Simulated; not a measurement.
## Geometry relaxation, with input and output: WS$_{2}$N$_{2}$ (part 1 of 2)

System: WS$_{2}$N$_{2}$ (slab, 5 atoms in the cell).
Method: DFT PBE+D3(BJ), scalar-relativistic, plane waves, PAW, PAW set soft_1, no spin polarisation.

The input holds or restrains some coordinates. Forces given for the steps count only the free coordinates. Figures and captions count atoms from 1; the log counts them from 0 in places.

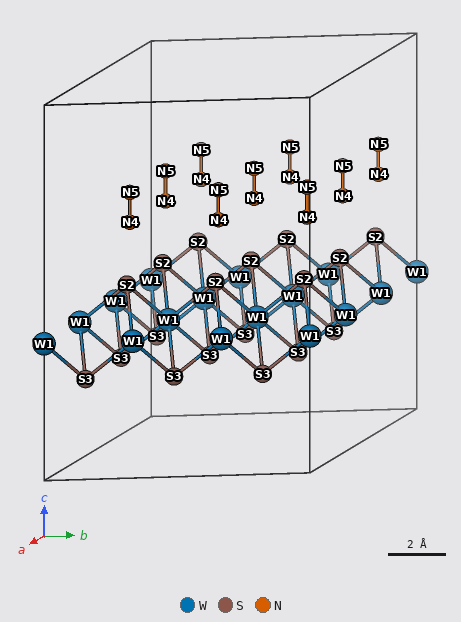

Figure 1. The input geometry (ball-and-stick view of the 3 × 3 repeat of the cell, with the vacuum cut short, seen slightly off an axis; atoms are numbered from 1 in the order of the input). An atom can appear more than once, as a periodic image. Near neighbours in the periodic cell (some may lie outside the picture): W has 6 S at 2.43 Å; S has 3 W at 2.43 Å; N has 1 N at 1.10 Å.

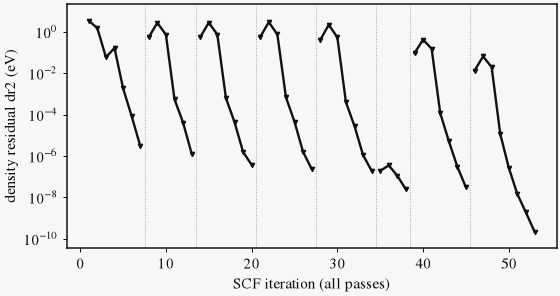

Figure 2. Convergence of the self-consistent field: density residual dr2 against the SCF iteration. The dotted lines part the SCF passes of the relaxation: geometry steps, rejected trials and re-solves on a re-selected basis. The 8 passes take 4 to 8 iterations each, 53 in all.

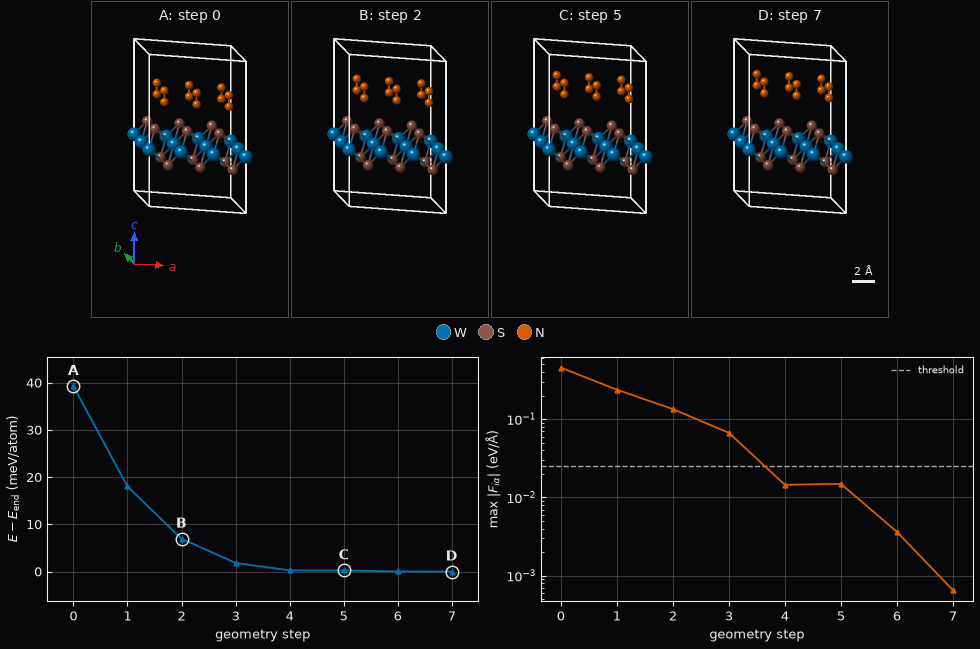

Figure 3. Frames of the restrained relaxation (ball-and-stick view of the 3 × 2 repeat of the cell, with the vacuum cut short, seen slightly off an axis) above the curves, on which the letters mark them (the first geometry is step 0 here and step 1 in the log).

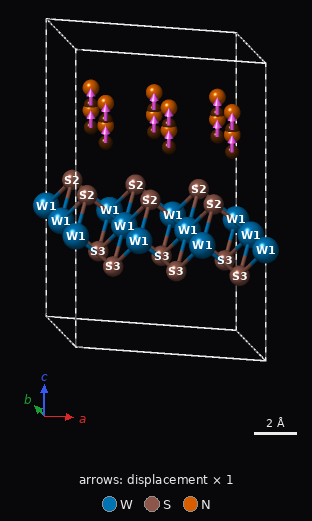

Figure 4. Start (faint) and end (solid) with the displacements as pink arrows, at true length (ball-and-stick view of the 3 × 2 repeat of the cell, with the vacuum cut short, seen slightly off an axis). The largest moves, 0.85 Å, are those of N4 and N5. S and W stay in place. The cell stays as it was. The energy falls by 39.3 meV per atom in 7 geometry steps. Largest force component: 0.46 eV/Å at the start, 0.00065 eV/Å at the end. (Atoms are counted from 1 in the order of the input.)

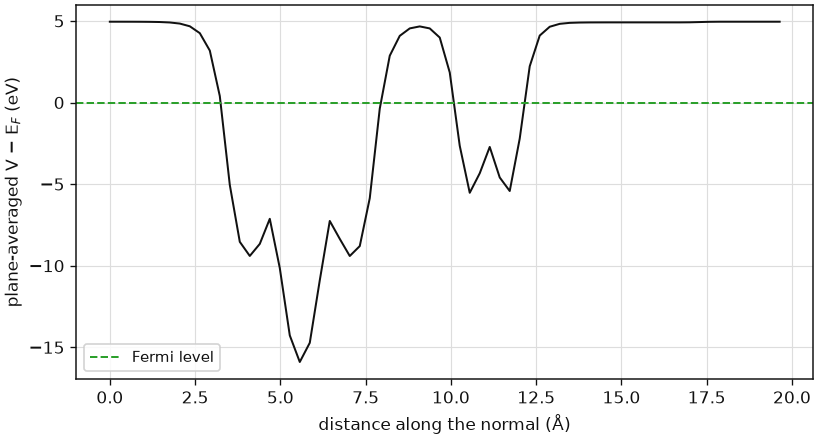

Figure 5. Plane average of the electrostatic potential energy of an electron across the cell, from the Fermi level. The vacuum level lies 4.91 eV above the Fermi level on the upper side and 4.95 eV on the lower.

The input and output of the run follow.

**Input**
```yaml
crystal:
  lattice:
    - [3.1686761272, 0.0, 0.0]
    - [-1.5843380636, 2.7441540225, 0.0]
    - [0.0, 0.0, 19.785734023]
  atoms:
    - { symbol: W, position: [0.0, 0.0, 0.2826716969] }
    - { symbol: S, position: [0.3333333333, 0.6666666667, 0.3631775306] }
    - { symbol: S, position: [0.6666666667, 0.3333333333, 0.2021658633] }
    - { symbol: "N", position: [0.6666666667, 0.8333333333, 0.4915528538] }
    - { symbol: "N", position: [0.6666666667, 0.8333333333, 0.5471484662] }
basis:
  ecutwfc: 420
kpoints:
  mp_grid: { grid: [9, 9, 1] }
hamiltonian:
  xc: pbe
  pseudopotentials: { kind: paw, paw: { folder: soft_1 } }
  dispersion: d3bj
scf:
  occupations: { method: gaussian, width: 0.1 }
output:
  forces: true
  eigenvalues: true
relax:
  adjacent_minimum: "off"
  f_tol: 0.025
  max_steps: 16
  constraints: [{ sites: [0, 1, 2] }, { sites: [3, 4], fix: xy }]
efield:
  axis: 3
  dipole_correction: true
  ramp_width: 0.04
```

Run as:
```bash
dft run input.yaml --threads 1 --pin off --max-ram 3072MiB --backend cpu --events-out ev --progress --plain --runs-dir out
```

**What the program printed**
```
Engine: dft, x86_64-unknown-linux-gnu
Pseudopotentials: kind: paw
Pseudopotential: W, paw, valence charge 14, recommended cutoff 420 eV (normal), [file]
Pseudopotential: S, paw, valence charge 6, recommended cutoff 420 eV (normal), [file]
Pseudopotential: N, paw, valence charge 5, recommended cutoff 420 eV (normal), [file]
Functional definition: PBE
  parameter kappa = 0.804
  parameter beta = 0.06672455060314922
  exchange = pbe_x(kappa = kappa, mu = beta*pi^2/3)
  correlation = pbe_c(beta = beta)
Crystal: 5 atoms, lattice volume = 172.044 Å³
Basis set: ecut = 420 eV, 3379 PW (Γ), exchange–correlation on 48×48×270 points (8 copies of the dense FFT grid, shifted against one another)
Bands: 23, of which v1, the nominal top of the filled ones, is band 18 counted from 1 (17 counted from 0)
Symmetry: 2 space group operations
Space group: Cm (ITA 8), of the structure as read, at distance tolerance 5.6e-5 Å
k-points: 25 of 81 (time reversal used)
Non-local potential: W, projectors of the file, l = 0: 3, l = 1: 2, l = 2: 2, l = 3: 1
Non-local potential: S, projectors of the file, l = 0: 2, l = 1: 2, l = 2: 1
Non-local potential: N, projectors of the file, l = 0: 2, l = 1: 2, l = 2: 1
PAW form: soft (Blöchl's): semilocal exchange-correlation on the pseudo side does not see the compensation charge
PAW one-centre angular grid: W, 590 points (default); XC on 64 Gauss nodes
PAW one-centre angular grid: S, 110 points (default); XC on 64 Gauss nodes
PAW one-centre angular grid: N, 110 points (default); XC on 64 Gauss nodes
Initial wavefunctions: pseudopotential atomic-orbital guess
Functional: x = pbe(κ = 0.804, μ = 0.2195149727645171), c = pbe(β = 0.06672455060314922)
SCF iter   1: F=—  HF=-12961.660777 eV  |F-HF|=—  |Δ(HF+E_count)|=         —  Δρ=5.44e-2  dr2=3.48e0  ethr=3.10e-3  p=-0.000 e·Å  D=-2.10e-7 V/Å  ΔV_dip=0.00 eV  dr2_dipole=4.08e-5  V_vac-E_F(+/−)=5.91/5.91 eV  ⟨swp⟩=10.5  Hψ=3710  notcnv=0
efield: sawtooth ramp at fractional position 0.8547 (placed from the atoms, in the widest stretch of the axis that holds none; the zero of the levels goes with the place), width 0.0400; the density the first Hamiltonian is built on has a dipole p = -0.000 e·Å; the dipole correction subtracts the counter field D = -2.10e-7 V/Å, which shifts the + side's vacuum level by +0.00 eV against the − side's; the planar-averaged density in the ramp window peaks in size at 2.4e-6 e/Å³
preconditioner: auto → LDOS  [insulator: Δε(μ)=0.141 eV  Ē_g=8.897 eV  σ=0.100 eV  W_gap=0.68  n_scr=12 (ndim 8)  ℏωp=14.4 eV  f_vac=0.499  D(μ)=0.81/eV (n_scr^D=4)  ε∞_Penn≈3.6  β→1.0]
SCF iter   2: F=—  HF=-12961.027601 eV  |F-HF|=—  |Δ(HF+E_count)|=   6.33e-1  Δρ=2.93e-2  dr2=1.48e0  ethr=3.10e-3  p=0.023 e·Å  D=2.43e-2 V/Å  ΔV_dip=-0.48 eV  dr2_dipole=5.99e-4  V_vac-E_F(+/−)=3.88/4.36 eV  ⟨swp⟩=3.4  Hψ=1720  notcnv=0  defer=15
SCF iter   3: F=—  HF=-12960.458117 eV  |F-HF|=—  |Δ(HF+E_count)|=   5.69e-1  Δρ=4.71e-3  dr2=5.92e-2  ethr=3.10e-3  p=-0.009 e·Å  D=-9.69e-3 V/Å  ΔV_dip=0.19 eV  dr2_dipole=1.94e-3  V_vac-E_F(+/−)=5.33/5.14 eV  ⟨swp⟩=3.0  Hψ=1362  notcnv=0  defer=15
SCF iter   4: F=—  HF=-12960.469063 eV  |F-HF|=—  |Δ(HF+E_count)|=   1.09e-2  Δρ=7.94e-3  dr2=1.63e-1  ethr=1.64e-4  p=0.019 e·Å  D=1.95e-2 V/Å  ΔV_dip=-0.39 eV  dr2_dipole=8.94e-3  V_vac-E_F(+/−)=4.56/4.94 eV  ⟨swp⟩=2.6  Hψ=1165  notcnv=0  defer=15
SCF iter   5: F=—  HF=-12960.442600 eV  |F-HF|=—  |Δ(HF+E_count)|=   2.65e-2  Δρ=6.49e-4  dr2=1.87e-3  ethr=1.64e-4  p=-0.001 e·Å  D=-5.73e-4 V/Å  ΔV_dip=0.01 eV  dr2_dipole=4.28e-5  V_vac-E_F(+/−)=4.95/4.94 eV  ⟨swp⟩=2.1  Hψ=1236  notcnv=0  defer=15
SCF iter   6: F=—  HF=-12960.442314 eV  |F-HF|=—  |Δ(HF+E_count)|=   2.85e-4  Δρ=1.82e-4  dr2=8.39e-5  ethr=5.20e-6  p=0.001 e·Å  D=1.47e-3 V/Å  ΔV_dip=-0.03 eV  dr2_dipole=8.35e-7  V_vac-E_F(+/−)=4.93/4.96 eV  ⟨swp⟩=2.0  Hψ=756  notcnv=0  defer=15
SCF iter   7: F=-12960.442323 eV  HF=-12960.442322 eV  |F-HF|=5.92e-7  |Δ(HF+E_count)|=   7.82e-6  Δρ=4.62e-5  dr2=3.07e-6  ethr=4.34e-8  p=0.001 e·Å  D=1.43e-3 V/Å  ΔV_dip=-0.03 eV  dr2_dipole=4.94e-9  V_vac-E_F(+/−)=4.93/4.96 eV  ⟨swp⟩=12.0  Hψ=3179  notcnv=0
SCF 1 converged in 7 iterations: F = -12960.442323 eV  dr2 = 3.07e-6
  greatest PAW one-centre occupation: 0.999 electrons in one spin orbital (limit 2), on the W atom at site 0 (counted from 0), in its partial waves of l = 0
relax step   1: F+E_penalty+E_count = -12960.44232269 eV  Δ(F+E_penalty+E_count) = +0.000e0 eV  max|allowed force component| = 4.560e-1 eV/Å  Δτ_max = 0.0000 Å  (7 SCF iters, dr2 threshold 1.56e-5 eV, accepted)
Initial density: handed on by an earlier stage of this run
Initial wavefunctions: those handed on with the density
iter 1 solved again at ethr=1.47e-3 eV; its pass at ethr=3.10e-3 eV (dr2=5.28e-1 eV) is discarded
SCF iter   1: F=—  HF=-12960.579647 eV  |F-HF|=—  |Δ(HF+E_count)|=         —  Δρ=3.76e-2  dr2=5.54e-1  ethr=1.47e-3  p=0.001 e·Å  D=1.43e-3 V/Å  ΔV_dip=-0.03 eV  dr2_dipole=4.36e-3  V_vac-E_F(+/−)=4.93/4.96 eV  ⟨swp⟩=1.0  Hψ=2675  notcnv=0  defer=1
efield: sawtooth ramp at fractional position 0.8547 (handed on by an earlier solve), width 0.0400; the density the first Hamiltonian is built on has a dipole p = 0.001 e·Å; the dipole correction subtracts the counter field D = 1.43e-3 V/Å, which shifts the + side's vacuum level by -0.03 eV against the − side's; the planar-averaged density in the ramp window peaks in size at 1.9e-6 e/Å³
preconditioner: auto → LDOS  [insulator: Δε(μ)=0.182 eV  Ē_g=8.631 eV  σ=0.100 eV  W_gap=0.80  n_scr=12 (ndim 8)  ℏωp=14.4 eV  f_vac=0.497  D(μ)=0.55/eV (n_scr^D=4)  ε∞_Penn≈3.8  β→1.0]
SCF iter   2: F=—  HF=-12961.011488 eV  |F-HF|=—  |Δ(HF+E_count)|=   4.32e-1  Δρ=3.39e-2  dr2=2.72e0  ethr=1.47e-3  p=-0.069 e·Å  D=-7.31e-2 V/Å  ΔV_dip=1.45 eV  dr2_dipole=1.39e-1  V_vac-E_F(+/−)=6.41/4.96 eV  ⟨swp⟩=3.2  Hψ=1474  notcnv=0  defer=8  recentre
SCF iter   3: F=—  HF=-12960.655624 eV  |F-HF|=—  |Δ(HF+E_count)|=   3.56e-1  Δρ=2.34e-2  dr2=7.20e-1  ethr=1.47e-3  p=0.038 e·Å  D=3.97e-2 V/Å  ΔV_dip=-0.79 eV  dr2_dipole=3.88e-2  V_vac-E_F(+/−)=4.17/4.96 eV  ⟨swp⟩=3.1  Hψ=1490  notcnv=0  defer=8
SCF iter   4: F=—  HF=-12960.548411 eV  |F-HF|=—  |Δ(HF+E_count)|=   1.07e-1  Δρ=1.10e-3  dr2=5.43e-4  ethr=1.47e-3  p=0.002 e·Å  D=2.57e-3 V/Å  ΔV_dip=-0.05 eV  dr2_dipole=9.42e-7  V_vac-E_F(+/−)=4.90/4.95 eV  ⟨swp⟩=2.0  Hψ=1197  notcnv=0  defer=12
SCF iter   5: F=—  HF=-12960.548517 eV  |F-HF|=—  |Δ(HF+E_count)|=   1.06e-4  Δρ=3.14e-4  dr2=4.10e-5  ethr=1.51e-6  p=0.002 e·Å  D=2.40e-3 V/Å  ΔV_dip=-0.05 eV  dr2_dipole=4.78e-8  V_vac-E_F(+/−)=4.91/4.95 eV  ⟨swp⟩=2.0  Hψ=803  notcnv=0  defer=13
SCF iter   6: F=-12960.548530 eV  HF=-12960.548530 eV  |F-HF|=1.24e-7  |Δ(HF+E_count)|=   1.27e-5  Δρ=5.05e-5  dr2=1.30e-6  ethr=3.61e-8  p=0.003 e·Å  D=2.67e-3 V/Å  ΔV_dip=-0.05 eV  dr2_dipole=5.98e-9  V_vac-E_F(+/−)=4.90/4.95 eV  ⟨swp⟩=10.0  Hψ=2791  notcnv=0
SCF 2 converged in 6 iterations: F = -12960.548530 eV  dr2 = 1.30e-6
relax step   2: F+E_penalty+E_count = -12960.54852997 eV  Δ(F+E_penalty+E_count) = -1.062e-1 eV  max|allowed force component| = 2.386e-1 eV/Å  Δτ_max = 0.1951 Å  (6 SCF iters, dr2 threshold 1.30e-5 eV, accepted)
iter 1 solved again at ethr=1.47e-3 eV; its pass at ethr=3.10e-3 eV (dr2=5.28e-1 eV) is discarded
SCF iter   1: F=—  HF=-12960.632673 eV  |F-HF|=—  |Δ(HF+E_count)|=         —  Δρ=3.74e-2  dr2=5.48e-1  ethr=1.47e-3  p=0.003 e·Å  D=2.68e-3 V/Å  ΔV_dip=-0.05 eV  dr2_dipole=4.28e-3  V_vac-E_F(+/−)=4.90/4.95 eV  ⟨swp⟩=1.0  Hψ=2688  notcnv=0  defer=1
efield: sawtooth ramp at fractional position 0.8547 (handed on by an earlier solve), width 0.0400; the density the first Hamiltonian is built on has a dipole p = 0.003 e·Å; the dipole correction subtracts the counter field D = 2.68e-3 V/Å, which shifts the + side's vacuum level by -0.05 eV against the − side's; the planar-averaged density in the ramp window peaks in size at 2.2e-6 e/Å³
preconditioner: auto → LDOS  [insulator: Δε(μ)=0.200 eV  Ē_g=8.628 eV  σ=0.100 eV  W_gap=0.84  n_scr=12 (ndim 8)  ℏωp=14.4 eV  f_vac=0.490  D(μ)=0.53/eV (n_scr^D=4)  ε∞_Penn≈3.8  β→1.0]
SCF iter   2: F=—  HF=-12961.078980 eV  |F-HF|=—  |Δ(HF+E_count)|=   4.46e-1  Δρ=3.42e-2  dr2=2.78e0  ethr=1.47e-3  p=-0.075 e·Å  D=-7.88e-2 V/Å  ΔV_dip=1.56 eV  dr2_dipole=1.50e-1  V_vac-E_F(+/−)=6.51/4.95 eV  ⟨swp⟩=3.4  Hψ=1565  notcnv=0  defer=10  recentre
SCF iter   3: F=—  HF=-12960.712338 eV  |F-HF|=—  |Δ(HF+E_count)|=   3.67e-1  Δρ=2.37e-2  dr2=7.33e-1  ethr=1.47e-3  p=0.040 e·Å  D=4.18e-2 V/Å  ΔV_dip=-0.83 eV  dr2_dipole=3.82e-2  V_vac-E_F(+/−)=4.13/4.95 eV  ⟨swp⟩=3.2  Hψ=1424  notcnv=0  defer=12
SCF iter   4: F=—  HF=-12960.603864 eV  |F-HF|=—  |Δ(HF+E_count)|=   1.08e-1  Δρ=1.12e-3  dr2=6.22e-4  ethr=1.47e-3  p=0.002 e·Å  D=2.63e-3 V/Å  ΔV_dip=-0.05 eV  dr2_dipole=6.02e-6  V_vac-E_F(+/−)=4.90/4.95 eV  ⟨swp⟩=2.0  Hψ=1233  notcnv=0  defer=11
SCF iter   5: F=—  HF=-12960.603897 eV  |F-HF|=—  |Δ(HF+E_count)|=   3.26e-5  Δρ=3.24e-4  dr2=4.34e-5  ethr=1.73e-6  p=0.003 e·Å  D=2.70e-3 V/Å  ΔV_dip=-0.05 eV  dr2_dipole=5.87e-8  V_vac-E_F(+/−)=4.90/4.95 eV  ⟨swp⟩=2.0  Hψ=770  notcnv=0  defer=13
iter 6 did not close the SCF: its close was put off until two iterations running show no level that it waits for move by more than its bar (scf_convergence_deferred on its scf_iter line)
SCF iter   6: F=-12960.603908 eV  HF=-12960.603908 eV  |F-HF|=1.61e-7  |Δ(HF+E_count)|=   1.19e-5  Δρ=5.31e-5  dr2=1.57e-6  ethr=9.88e-9  p=0.003 e·Å  D=3.13e-3 V/Å  ΔV_dip=-0.06 eV  dr2_dipole=8.68e-8  V_vac-E_F(+/−)=4.89/4.95 eV  ⟨swp⟩=9.1  Hψ=3075  notcnv=0
SCF iter   7: F=-12960.603909 eV  HF=-12960.603909 eV  |F-HF|=2.78e-7  |Δ(HF+E_count)|=   4.33e-7  Δρ=1.31e-5  dr2=3.68e-7  ethr=4.35e-9  p=0.003 e·Å  D=3.05e-3 V/Å  ΔV_dip=-0.06 eV  dr2_dipole=4.36e-10  V_vac-E_F(+/−)=4.89/4.95 eV  ⟨swp⟩=3.1  Hψ=2192  notcnv=0
SCF 3 converged in 7 iterations: F = -12960.603909 eV  dr2 = 3.68e-7
relax step   3: F+E_penalty+E_count = -12960.60390860 eV  Δ(F+E_penalty+E_count) = -5.538e-2 eV  max|allowed force component| = 1.345e-1 eV/Å  Δτ_max = 0.1938 Å  (7 SCF iters, dr2 threshold 3.56e-6 eV, accepted)
iter 1 solved again at ethr=1.49e-3 eV; its pass at ethr=3.10e-3 eV (dr2=5.38e-1 eV) is discarded
SCF iter   1: F=—  HF=-12960.658207 eV  |F-HF|=—  |Δ(HF+E_count)|=         —  Δρ=3.77e-2  dr2=5.57e-1  ethr=1.49e-3  p=0.003 e·Å  D=3.05e-3 V/Å  ΔV_dip=-0.06 eV  dr2_dipole=4.44e-3  V_vac-E_F(+/−)=4.89/4.95 eV  ⟨swp⟩=1.0  Hψ=2678  notcnv=0  defer=3
efield: sawtooth ramp at fractional position 0.8547 (handed on by an earlier solve), width 0.0400; the density the first Hamiltonian is built on has a dipole p = 0.003 e·Å; the dipole correction subtracts the counter field D = 3.05e-3 V/Å, which shifts the + side's vacuum level by -0.06 eV against the − side's; the planar-averaged density in the ramp window peaks in size at 3.0e-6 e/Å³
preconditioner: auto → LDOS  [insulator: Δε(μ)=0.210 eV  Ē_g=8.625 eV  σ=0.100 eV  W_gap=0.86  n_scr=12 (ndim 8)  ℏωp=14.4 eV  f_vac=0.485  D(μ)=0.52/eV (n_scr^D=4)  ε∞_Penn≈3.8  β→1.0]
SCF iter   2: F=—  HF=-12961.133853 eV  |F-HF|=—  |Δ(HF+E_count)|=   4.76e-1  Δρ=3.52e-2  dr2=2.95e0  ethr=1.49e-3  p=-0.081 e·Å  D=-8.47e-2 V/Å  ΔV_dip=1.68 eV  dr2_dipole=1.61e-1  V_vac-E_F(+/−)=6.63/4.95 eV  ⟨swp⟩=3.4  Hψ=1566  notcnv=0  defer=11  recentre
SCF iter   3: F=—  HF=-12960.740457 eV  |F-HF|=—  |Δ(HF+E_count)|=   3.93e-1  Δρ=2.41e-2  dr2=7.47e-1  ethr=1.49e-3  p=0.041 e·Å  D=4.26e-2 V/Å  ΔV_dip=-0.84 eV  dr2_dipole=3.78e-2  V_vac-E_F(+/−)=4.11/4.95 eV  ⟨swp⟩=3.3  Hψ=1426  notcnv=0  defer=12
SCF iter   4: F=—  HF=-12960.629528 eV  |F-HF|=—  |Δ(HF+E_count)|=   1.11e-1  Δρ=1.15e-3  dr2=6.94e-4  ethr=1.49e-3  p=0.002 e·Å  D=2.38e-3 V/Å  ΔV_dip=-0.05 eV  dr2_dipole=6.98e-6  V_vac-E_F(+/−)=4.90/4.95 eV  ⟨swp⟩=2.0  Hψ=1231  notcnv=0  defer=9
SCF iter   5: F=—  HF=-12960.629520 eV  |F-HF|=—  |Δ(HF+E_count)|=   7.89e-6  Δρ=3.31e-4  dr2=4.47e-5  ethr=1.93e-6  p=0.002 e·Å  D=2.42e-3 V/Å  ΔV_dip=-0.05 eV  dr2_dipole=1.25e-7  V_vac-E_F(+/−)=4.90/4.95 eV  ⟨swp⟩=2.0  Hψ=773  notcnv=0  defer=10
iter 6 did not close the SCF: its close was put off until two iterations running show no level that it waits for move by more than its bar (scf_convergence_deferred on its scf_iter line)
SCF iter   6: F=-12960.629531 eV  HF=-12960.629531 eV  |F-HF|=1.07e-7  |Δ(HF+E_count)|=   1.11e-5  Δρ=5.49e-5  dr2=1.57e-6  ethr=1.38e-8  p=0.003 e·Å  D=2.88e-3 V/Å  ΔV_dip=-0.06 eV  dr2_dipole=8.64e-8  V_vac-E_F(+/−)=4.90/4.95 eV  ⟨swp⟩=10.8  Hψ=2907  notcnv=0
SCF iter   7: F=-12960.629531 eV  HF=-12960.629531 eV  |F-HF|=1.63e-7  |Δ(HF+E_count)|=   4.22e-7  Δρ=1.23e-5  dr2=2.36e-7  ethr=4.36e-9  p=0.003 e·Å  D=2.81e-3 V/Å  ΔV_dip=-0.06 eV  dr2_dipole=8.08e-11  V_vac-E_F(+/−)=4.90/4.95 eV  ⟨swp⟩=3.1  Hψ=2058  notcnv=0
SCF 4 converged in 7 iterations: F = -12960.629531 eV  dr2 = 2.36e-7
relax step   4: F+E_penalty+E_count = -12960.62953115 eV  Δ(F+E_penalty+E_count) = -2.562e-2 eV  max|allowed force component| = 6.697e-2 eV/Å  Δτ_max = 0.1950 Å  (7 SCF iters, dr2 threshold 4.95e-6 eV, accepted)
iter 1 solved again at ethr=1.05e-3 eV; its pass at ethr=3.10e-3 eV (dr2=3.80e-1 eV) is discarded
```

Cost: a run of the PBE+D3(BJ) relaxation behind this (5 atoms in its input) needed 77 s on one thread of Arm Neoverse V1, with a peak memory of 0.41 GiB. The host was shared, and the program was a development build.
